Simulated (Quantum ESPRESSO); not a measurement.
## Strain and the band edges of TiO2 (invented, CdI2 type)

What does a small strain do to the gap and valleys of TiO2 (invented, CdI2 type)? The cell was relaxed beforehand at this level; its volume lies 17.3 % over that of the starting entry.

Calculated with Quantum ESPRESSO 7.5; DFT PBE, scalar-relativistic, plane waves, GBRV ultrasoft pseudopotentials.

### Step 1. Starting point

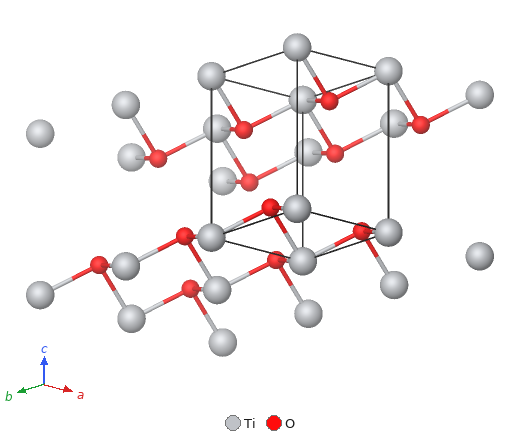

The starting structure, seen from a free direction (titanium light grey, oxygen red). 2×3×1 cells are drawn. Bonds to atoms that aren't drawn are left out. Some periodic images of atoms are drawn too.

### Step 2. Ground state

The self-consistent density of the unstrained cell, on which its band runs build.

Input file scf.in:

```
&CONTROL
  calculation = 'scf'
  prefix      = 'x'
  outdir      = './tmp'
  pseudo_dir  = './pseudo'
  tprnfor     = .true.
  tstress     = .true.
/
&SYSTEM
  ibrav       = 0
  nat         = 3
  ntyp        = 2
  ecutwfc     = 45.0
  ecutrho     = 270.0
  occupations = 'fixed'
  nbnd        = 14
/
&ELECTRONS
  conv_thr         = 1.0d-12
  mixing_beta      = 0.7
  electron_maxstep = 100
/
ATOMIC_SPECIES
 Ti     47.8670  Ti.upf
 O      15.9990  O.upf
CELL_PARAMETERS angstrom
     2.990746826    0.000000000    0.000000000
    -1.495373413    2.590062728    0.000000000
     0.000000000    0.000000000    5.496740465
ATOMIC_POSITIONS crystal
 Ti     0.000000000   0.000000000   0.000000000
 O      0.333333333   0.666666667   0.175730011
 O      0.666666667   0.333333333   0.824269989
K_POINTS automatic
 9 9 6 0 0 0
```

Command:

```
$ OMP_NUM_THREADS=1 mpirun -n 4 pw.x -nk 4 -in scf.in > scf.out
```

What it wrote:

```text
Program PWSCF v.7.5

     This program is part of the open-source Quantum ESPRESSO suite
     for quantum simulation of materials; please cite
         "P. Giannozzi et al., J. Phys.:Condens. Matter 21 395502 (2009);
         "P. Giannozzi et al., J. Phys.:Condens. Matter 29 465901 (2017);
         "P. Giannozzi et al., J. Chem. Phys. 152 154105 (2020);
     in publications or presentations arising from this work. More details at

     Message from routine setup:
[...]
Total force =     0.000168     Total SCF correction =     0.000001

     Computing stress (Cartesian axis) and pressure

     negative rho (up, down):  1.184E-03 0.000E+00
          total   stress  (Ry/bohr**3)                   (kbar)     P=       -0.66
[...]
-0.00000000  -0.00000471   0.00000000           -0.00       -0.69        0.00
   0.00000000   0.00000000  -0.00000408            0.00        0.00       -0.60

     Writing all to output data dir ./tmp/x.save/ :
     XML data file, charge density, pseudopotentials, collected wavefunctions

   JOB DONE.
[key lines of the parts left out:]
!    total energy              =    -184.20122635 Ry
convergence has been achieved in  29 iterations
```

Run time: 12 s. Hardware: 4 MPI ranks of Arm Neoverse V2, shared host; peak memory 0.09 GiB.

This step gave:

| Property | Result |
| --- | --- |
| free energy | -2506.1854 eV |
| energy per atom | -835.3951 eV |
| volume per atom | 14.19 Å³ |
| pressure | -0.06600 GPa |
| gap on the ground-state mesh | 2.681 eV |

At this level the gap is 2.68 eV on the k-mesh of the self-consistent run, which can miss the band edges.

### Step 3. Curvature at the band edges

Central differences along 13 directions give the curvature at each extremum. Two step lengths are used, which the caption names.

Input file bands.in:

```
&CONTROL
  verbosity = 'high'
  calculation = 'bands'
  prefix      = 'x'
  outdir      = './tmp'
  pseudo_dir  = './pseudo'
/
&SYSTEM
  nbnd = 21
  ibrav       = 0
  nat         = 3
  ntyp        = 2
  ecutwfc     = 45.0
  ecutrho     = 270.0
  occupations = 'fixed'
/
&ELECTRONS
  diago_full_acc = .true.
  diago_thr_init = 1.0d-9
  conv_thr         = 1.0d-12
  mixing_beta      = 0.7
  electron_maxstep = 100
/
ATOMIC_SPECIES
 Ti     47.8670  Ti.upf
 O      15.9990  O.upf
CELL_PARAMETERS angstrom
     2.990746826    0.000000000    0.000000000
    -1.495373413    2.590062728    0.000000000
     0.000000000    0.000000000    5.496740465
ATOMIC_POSITIONS crystal
 Ti     0.000000000   0.000000000   0.000000000
 O      0.333333333   0.666666667   0.175730011
 O      0.666666667   0.333333333   0.824269989
K_POINTS crystal
 265
   0.000000000  0.000000000 -0.500000000 1
   0.019039686 -0.009519843 -0.500000000 1
   0.000000000  0.016488851 -0.500000000 1
   0.000000000  0.000000000 -0.465006663 1
   0.013463091  0.004927833 -0.500000000 1
   0.013463091 -0.018390924 -0.500000000 1
   0.013463091 -0.006731545 -0.475255974 1
   0.013463091 -0.006731545 -0.524744026 1
      [... 257 more points cut here ...]
```

Command:

```
$ OMP_NUM_THREADS=1 mpirun -n 4 pw.x -nk 4 -in bands.in > bands.out
```

What it wrote:

```text
[banner, memory and clock lines left out]
Program PWSCF v.7.5

     Atomic positions and unit cell read from directory:
     ./tmp/x.save/

     Message from routine setup:
     using ibrav=0 with symmetry is DISCOURAGED, use correct ibrav instead

     G-vector sticks info

     bravais-lattice index     =            0
     lattice parameter (alat)  =       5.6517  a.u.
     unit-cell volume          =     287.3371 (a.u.)^3
     number of atoms/cell      =            3
     number of atomic types    =            2
     number of electrons       =        24.00
[...]
10.8812  12.7748  13.8443  16.8597  23.8526

          k = 0.0000 0.0190-0.2720 (  1426 PWs)   bands (ev):

[...]
10.8812  12.7748  13.8443  16.8597  23.8526

          k = 0.0000 0.0000-0.2530 (  1426 PWs)   bands (ev):

[...]
10.8829  12.7265  13.8721  16.8500  23.8386

     [... levels at further points cut ...]
          k = 0.0082-0.0082-0.0082 (  1482 PWs)   bands (ev):

   -52.3322 -28.6049 -28.3251 -28.3246 -13.3846 -11.5944   0.2441   0.3846
     0.3863   3.5813   3.8073   3.8104   6.7032   6.7040   8.3782  10.8702
    10.8727  11.3925  15.2000  17.4072  22.3367

     XML data file, pseudopotentials, collected wavefunctions
```

Wall time 11 s (4 MPI ranks); peak memory 0.09 GiB; 44 s of CPU time.

Numbers from this step:

- gap: 2.639 eV
- least direct gap at the extrema: 2.888 eV

Principal masses from central differences at 0.008 and 0.03 1/Å; none where several bands meet, where no mass tensor could be fitted or where the gap at the point is too small for a parabola; 0.04 and 0.08 1/Å away from Γ, extrapolated to zero step, since the plane-wave count jumps with k. Band extrema:

```csv
band,point,k1,k2,k3,valleys in the zone,degeneracy,E - E_VBM (eV),direct gap there (eV),m1 (m_e),m2 (m_e),m3 (m_e),DOS mass of one valley (m_e),conductivity mass (m_e),non-parabolicity (1/eV)
conduction,A,0,0,0.5,1,2,2.639,2.892,-,-,-,-,-,-
conduction,K,0.3333,0.3333,0,2,1,2.828,3.937,1.78,1.79,13.9,3.54,2.52,-
conduction,L,0,-0.5,0.5,3,1,2.876,3.509,1.79,2.17,28.4,4.8,2.84,-
valence,Γ-K 0.41,0.1379,0.1379,0,6,1,0,3.259,1.1,3.22,4.79,2.57,2.1,-
valence,Γ,0,0,0,1,2,-0.2476,2.888,-,-,-,-,-,-
```

The refined gap is 2.639 eV, 42 meV under the value on the ground-state mesh, which misses an extremum.

### Step 4. Ground state of the strained cell: uniform, +1 %

Uniform scaling of the cell gives the volume potentials and the stiffness against it.

The cell differs from the one that the last finished run ended in (a 2.991 → 3.021 Å, b 2.991 → 3.021 Å, c 5.497 → 5.552 Å).

Input file relax.in:

```
&CONTROL
  calculation   = 'relax'
  prefix        = 'x'
  outdir        = './tmp'
  pseudo_dir    = './pseudo'
  tprnfor       = .true.
  tstress       = .true.
  forc_conv_thr = 1.5d-04
  etot_conv_thr = 1.0d-06
  nstep         = 40
/
&SYSTEM
  ibrav       = 0
  nat         = 3
  ntyp        = 2
  ecutwfc     = 45.0
  ecutrho     = 270.0
  occupations = 'fixed'
  nbnd        = 14
/
&ELECTRONS
  conv_thr         = 1.0d-10
  mixing_beta      = 0.7
  electron_maxstep = 100
/
&IONS
/
ATOMIC_SPECIES
 Ti     47.8670  Ti.upf
 O      15.9990  O.upf
CELL_PARAMETERS angstrom
     3.020654294    0.000000000    0.000000000
    -1.510327147    2.615963355    0.000000000
     0.000000000    0.000000000    5.551707870
ATOMIC_POSITIONS crystal
 Ti     0.000000000   0.000000000   0.000000000
 O      0.333333333   0.666666667   0.175730011
 O      0.666666667   0.333333333   0.824269989
K_POINTS automatic
 6 6 4 0 0 0
```

Command:

```
$ OMP_NUM_THREADS=1 mpirun -n 4 pw.x -nk 4 -in relax.in > relax.out
```

What it wrote:

```text
[banner, memory and clock lines left out]
Program PWSCF v.7.5

     Message from routine setup:
     using ibrav=0 with symmetry is DISCOURAGED, use correct ibrav instead

     G-vector sticks info

     bravais-lattice index     =            0
     lattice parameter (alat)  =       5.7082  a.u.
     unit-cell volume          =     296.0437 (a.u.)^3
     number of atoms/cell      =            3
     number of atomic types    =            2
     number of electrons       =        24.00
[...]
bfgs converged in   5 scf cycles and   4 bfgs steps
     (criteria: energy <  1.0E-06 Ry, force <  1.5E-04 Ry/Bohr)

     End of BFGS Geometry Optimization

     Final energy             =    -184.2004814300 Ry

     File ./tmp/x.bfgs deleted, as requested
Begin final coordinates

ATOMIC_POSITIONS (crystal)
[...]
O                0.3333333330        0.6666666670        0.1717288573
O                0.6666666670        0.3333333330        0.8282711427
End final coordinates

     XML data file, charge density, pseudopotentials, collected wavefunctions
[key lines of the parts left out:]
!    total energy              =    -184.20048143 Ry
convergence has been achieved in   4 iterations
```

Elapsed: 12 s, on 4 MPI ranks; peak memory 0.17 GiB.

The steps of the relaxation:

```csv
step,energy less that of the first step (eV),largest force (eV/Å)
1,0.0000,0.4151
2,-0.0057,0.2568
3,-0.0089,0.0804
4,-0.0093,0.0008
5,-0.0093,0.0005
```

The atoms that moved most (Å):

```csv
atom,dx,dy,dz,length
O3,0.000,0.000,0.022,0.022
O2,0.000,0.000,-0.022,0.022
```

The relaxed structure:

```cif
data_structure
_symmetry_space_group_name_H-M 'P 1'
_symmetry_Int_Tables_number 1
_cell_length_a 3.0207
_cell_length_b 3.0207
_cell_length_c 5.5517
_cell_angle_alpha 90.000
_cell_angle_beta 90.000
_cell_angle_gamma 120.000
_cell_volume 43.87
loop_
_atom_site_label
_atom_site_type_symbol
_atom_site_fract_x
_atom_site_fract_y
_atom_site_fract_z
_atom_site_occupancy
Ti1 Ti 0.00000 0.00000 0.00000 1
O2 O 0.33333 0.66667 0.17173 1
O3 O 0.66667 0.33333 0.82827 1
```

A gap read on the k-mesh alone can miss the band edges.

The relaxation ends 3.1 meV an atom lower, with a largest force of 4.7e-4 eV/Å.

### Step 5. Strained cell: uniform, +1 %

The levels at the band extrema in this cell.

Input file bands.in:

```
&CONTROL
  verbosity = 'high'
  calculation   = 'bands'
  prefix        = 'x'
  outdir        = './tmp'
  pseudo_dir    = './pseudo'
/
&SYSTEM
  nbnd = 19
  ibrav       = 0
  nat         = 3
  ntyp        = 2
  ecutwfc     = 45.0
  ecutrho     = 270.0
  occupations = 'fixed'
/
&ELECTRONS
  diago_full_acc = .true.
  diago_thr_init = 1.0d-9
  conv_thr         = 1.0d-10
  mixing_beta      = 0.7
  electron_maxstep = 100
/
ATOMIC_SPECIES
 Ti     47.8670  Ti.upf
 O      15.9990  O.upf
CELL_PARAMETERS angstrom
     3.020654294    0.000000000    0.000000000
    -1.510327147    2.615963355    0.000000000
     0.000000000    0.000000000    5.551707870
ATOMIC_POSITIONS crystal
 Ti     0.000000000   0.000000000   0.000000000
 O      0.333333333   0.666666667   0.171728857
 O      0.666666667   0.333333333   0.828271143
K_POINTS crystal
 8
   0.000000000  0.000000000  0.500000000 1
   0.333333333  0.333333333  0.000000000 1
   0.500000000  0.500000000  0.500000000 1
   0.000000000  0.500000000  0.500000000 1
   0.500000000  0.000000000  0.500000000 1
  -0.275884369  0.137945362 -0.000033536 1
  -0.137939007 -0.137945362 -0.000033536 1
  -0.137939007  0.275884369  0.000033536 1
```

Command:

```
$ OMP_NUM_THREADS=1 mpirun -n 4 pw.x -nk 4 -in bands.in > bands.out
```

What it wrote:

```text
[banner, memory and clock lines left out]
Program PWSCF v.7.5

     Atomic positions and unit cell read from directory:
     ./tmp/x.save/

     Message from routine setup:
     using ibrav=0 with symmetry is DISCOURAGED, use correct ibrav instead

     G-vector sticks info

     bravais-lattice index     =            0
     lattice parameter (alat)  =       5.7082  a.u.
     unit-cell volume          =     296.0437 (a.u.)^3
     number of atoms/cell      =            3
     number of atomic types    =            2
     number of electrons       =        24.00
[...]
9.7864  17.2842  17.5248

          k = 0.5000 0.8660 0.2720 (  1532 PWs)   bands (ev):

[...]
10.3336  15.2087  16.6483

          k = 0.0000 0.5774 0.2720 (  1532 PWs)   bands (ev):

[...]
10.3336  15.2087  16.6483

     [... levels at further points cut ...]
          k =-0.1379 0.2389 0.0000 (  1490 PWs)   bands (ev):

   -52.6697 -28.9370 -28.9150 -28.7595 -13.0327 -12.1557   0.0729   0.4980
     0.6708   1.9179   2.4752   3.7756   6.9504   7.0207   7.7213   9.7498
    10.0261  12.6475  16.5155

     XML data file, pseudopotentials, collected wavefunctions
```

It took 1.2 s on 4 MPI ranks; peak memory 0.17 GiB.

From the highest filled level of the list; bands 1 to 12 are filled. Levels at the listed points:

```csv
k1,k2,k3,band 10 (eV),band 11 (eV),band 12 (eV),band 13 (eV),band 14 (eV),band 15 (eV)
0,0,0.5,-0.897,-0.2786,-0.2786,2.566,2.566,4.265
0.3333,0.3333,0,-1.468,-1.468,-1.095,2.709,3.813,3.813
0.5,0.5,0.5,-1.645,-1.329,-0.6074,2.848,3.538,3.587
0,0.5,0.5,-1.645,-1.329,-0.6074,2.848,3.538,3.587
0.5,0,0.5,-1.645,-1.329,-0.6074,2.848,3.538,3.587
-0.2759,0.1379,0,-1.858,-1.3,0,3.175,3.245,3.946
-0.1379,-0.1379,0,-1.858,-1.3,0,3.175,3.245,3.946
-0.1379,0.2759,0,-1.858,-1.3,0,3.175,3.245,3.946
```

### Step 6. Ground state of the strained cell: uniform, -1 %

The same strain reversed: the difference of the two runs gives the linear term.

The cell differs from the one that the last finished run ended in (a 3.021 → 2.961 Å, b 3.021 → 2.961 Å, c 5.552 → 5.442 Å).

relax.in, as its differences from that of step 4:

```diff
@@ -31,5 +31,5 @@
 CELL_PARAMETERS angstrom
-     3.020654294    0.000000000    0.000000000
-    -1.510327147    2.615963355    0.000000000
-     0.000000000    0.000000000    5.551707870
+     2.960839358    0.000000000    0.000000000
+    -1.480419679    2.564162101    0.000000000
+     0.000000000    0.000000000    5.441773060
 ATOMIC_POSITIONS crystal
```

Command:

```
$ OMP_NUM_THREADS=1 mpirun -n 4 pw.x -nk 4 -in relax.in > relax.out
```

What it wrote:

```text
[banner, memory and clock lines left out]
Program PWSCF v.7.5

     Message from routine setup:
     using ibrav=0 with symmetry is DISCOURAGED, use correct ibrav instead

     G-vector sticks info

     bravais-lattice index     =            0
     lattice parameter (alat)  =       5.5952  a.u.
     unit-cell volume          =     278.8029 (a.u.)^3
     number of atoms/cell      =            3
     number of atomic types    =            2
     number of electrons       =        24.00
[...]
bfgs converged in   5 scf cycles and   4 bfgs steps
     (criteria: energy <  1.0E-06 Ry, force <  1.5E-04 Ry/Bohr)

     End of BFGS Geometry Optimization

     Final energy             =    -184.2003894261 Ry

     File ./tmp/x.bfgs deleted, as requested
Begin final coordinates

ATOMIC_POSITIONS (crystal)
[...]
O                0.3333333330        0.6666666670        0.1797387151
O                0.6666666670        0.3333333330        0.8202612849
End final coordinates

     XML data file, charge density, pseudopotentials, collected wavefunctions
[key lines of the parts left out:]
!    total energy              =    -184.20038943 Ry
convergence has been achieved in   5 iterations
```

Run time: 12 s. Hardware: 4 MPI ranks; peak memory 0.17 GiB; 47 s of CPU time.

The steps of the relaxation:

```csv
step,energy less that of the first step (eV),largest force (eV/Å)
1,0.0000,0.4496
2,-0.0065,0.2573
3,-0.0096,0.0486
4,-0.0098,0.0005
5,-0.0098,0.0003
```

The atoms that moved most (Å):

```csv
atom,dx,dy,dz,length
O3,0.000,0.000,-0.022,0.022
O2,0.000,0.000,0.022,0.022
```

Final coordinates:

```
CELL_PARAMETERS angstrom
2.96084 0.00000 0.00000
-1.48042 2.56416 0.00000
0.00000 0.00000 5.44177
ATOMIC_POSITIONS crystal
Ti 0.00000 0.00000 0.00000
O 0.33333 0.66667 0.17974
O 0.66667 0.33333 0.82026
```

The relaxation ends 3.3 meV an atom lower, with a largest force of 2.8e-4 eV/Å.

### Step 7. Strained cell: uniform, -1 %

bands.in, as its differences from that of step 5:

```diff
@@ -27,9 +27,9 @@
 CELL_PARAMETERS angstrom
-     3.020654294    0.000000000    0.000000000
-    -1.510327147    2.615963355    0.000000000
-     0.000000000    0.000000000    5.551707870
+     2.960839358    0.000000000    0.000000000
+    -1.480419679    2.564162101    0.000000000
+     0.000000000    0.000000000    5.441773060
 ATOMIC_POSITIONS crystal
  Ti     0.000000000   0.000000000   0.000000000
- O      0.333333333   0.666666667   0.171728857
- O      0.666666667   0.333333333   0.828271143
+ O      0.333333333   0.666666667   0.179738715
+ O      0.666666667   0.333333333   0.820261285
 K_POINTS crystal
```

Command:

```
$ OMP_NUM_THREADS=1 mpirun -n 4 pw.x -nk 4 -in bands.in > bands.out
```

What it wrote:

```text
[banner, memory and clock lines left out]
Program PWSCF v.7.5

     Atomic positions and unit cell read from directory:
     ./tmp/x.save/

     Message from routine setup:
     using ibrav=0 with symmetry is DISCOURAGED, use correct ibrav instead

     G-vector sticks info

     bravais-lattice index     =            0
     lattice parameter (alat)  =       5.5952  a.u.
     unit-cell volume          =     278.8029 (a.u.)^3
     number of atoms/cell      =            3
     number of atomic types    =            2
     number of electrons       =        24.00
[...]
10.7207  18.3407  18.6197

          k = 0.5000 0.8660 0.2720 (  1420 PWs)   bands (ev):

[...]
11.1998  16.1299  17.7200

          k = 0.0000 0.5774 0.2720 (  1420 PWs)   bands (ev):

[...]
11.1998  16.1299  17.7200

     [... levels at further points cut ...]
          k =-0.1379 0.2389 0.0000 (  1420 PWs)   bands (ev):

   -51.9153 -28.2212 -28.1669 -28.0074 -12.4623 -11.6325   0.6343   1.1170
     1.1715   2.4595   3.0714   4.3604   7.7001   7.7313   8.5261  10.6091
    10.8280  13.6483  17.6723

     XML data file, pseudopotentials, collected wavefunctions
```

Run time: 1.2 s. Hardware: 4 MPI ranks; peak memory 0.17 GiB; 4.3 s of CPU time.

From the highest filled level of the list; bands 1 to 12 are filled. Levels at the listed points:

```csv
k1,k2,k3,band 10 (eV),band 11 (eV),band 12 (eV),band 13 (eV),band 14 (eV),band 15 (eV)
0,0,0.5,-0.9773,-0.2234,-0.2234,2.711,2.711,4.442
0.3333,0.3333,0,-1.566,-1.566,-1.12,2.95,4.016,4.016
0.5,0.5,0.5,-1.799,-1.2,-0.6544,2.891,3.808,3.9
0,0.5,0.5,-1.799,-1.2,-0.6544,2.891,3.808,3.9
0.5,0,0.5,-1.799,-1.2,-0.6544,2.891,3.808,3.9
-0.2759,0.1379,0,-1.901,-1.289,0,3.34,3.371,4.166
-0.1379,-0.1379,0,-1.901,-1.289,0,3.34,3.371,4.166
-0.1379,0.2759,0,-1.901,-1.289,0,3.34,3.371,4.166
```

### Step 8. Ground state of the strained cell: along x, +1 %

A stretch along x gives the potentials and stresses for that axis.

The cell differs from the one that the last finished run ended in (a 2.961 → 3.021 Å, b 2.961 → 2.998 Å, c 5.442 → 5.497 Å, γ 120.0 → 120.2°).

relax.in, as its differences from that of step 6:

```diff
@@ -31,5 +31,5 @@
 CELL_PARAMETERS angstrom
-     2.960839358    0.000000000    0.000000000
-    -1.480419679    2.564162101    0.000000000
-     0.000000000    0.000000000    5.441773060
+     3.020654294    0.000000000    0.000000000
+    -1.510327147    2.590062728    0.000000000
+     0.000000000    0.000000000    5.496740465
 ATOMIC_POSITIONS crystal
```

Command:

```
$ OMP_NUM_THREADS=1 mpirun -n 4 pw.x -nk 4 -in relax.in > relax.out
```

What it wrote:

```text
[banner, memory and clock lines left out]
Program PWSCF v.7.5

     Message from routine setup:
     using ibrav=0 with symmetry is DISCOURAGED, use correct ibrav instead

     G-vector sticks info

     bravais-lattice index     =            0
     lattice parameter (alat)  =       5.7082  a.u.
     unit-cell volume          =     290.2105 (a.u.)^3
     number of atoms/cell      =            3
     number of atomic types    =            2
     number of electrons       =        24.00
[...]
bfgs converged in   5 scf cycles and   4 bfgs steps
     (criteria: energy <  1.0E-06 Ry, force <  1.5E-04 Ry/Bohr)

     End of BFGS Geometry Optimization

     Final energy             =    -184.2008821625 Ry

     File ./tmp/x.bfgs deleted, as requested
Begin final coordinates

ATOMIC_POSITIONS (crystal)
[...]
O                0.3334426919        0.6668853848        0.1745703184
O                0.6665573081        0.3331146152        0.8254296816
End final coordinates

     XML data file, charge density, pseudopotentials, collected wavefunctions
[key lines of the parts left out:]
!    total energy              =    -184.20088216 Ry
convergence has been achieved in   5 iterations
```

Elapsed: 20 s, on 4 MPI ranks; peak memory 0.17 GiB.

Step by step:

```csv
step,energy less that of the first step (eV),largest force (eV/Å)
1,0.0000,0.1226
2,-0.0005,0.0744
3,-0.0008,0.0212
4,-0.0008,0.0018
5,-0.0008,0.0013
```

Final coordinates:

```
CELL_PARAMETERS angstrom
3.02065 0.00000 0.00000
-1.51033 2.59006 0.00000
0.00000 0.00000 5.49674
ATOMIC_POSITIONS crystal
Ti 0.00000 0.00000 0.00000
O 0.33344 0.66689 0.17457
O 0.66656 0.33311 0.82543
```

The relaxation ends 0.3 meV an atom lower, with a largest force of 0.0013 eV/Å.

(Continued in part 2 of 2.)

[Launcher and loader lines and one remark on files are left out of these logs.]

[Logs are printed without paths, hosts, clocks, repeated set-up lines and the standing remarks that a program may print on its own settings, such as how far it seeks lower states.]

[Hosts, paths, dates, database ids (printed as entryN), source tags and the programs' standing remarks are cut or masked in the printed files.]
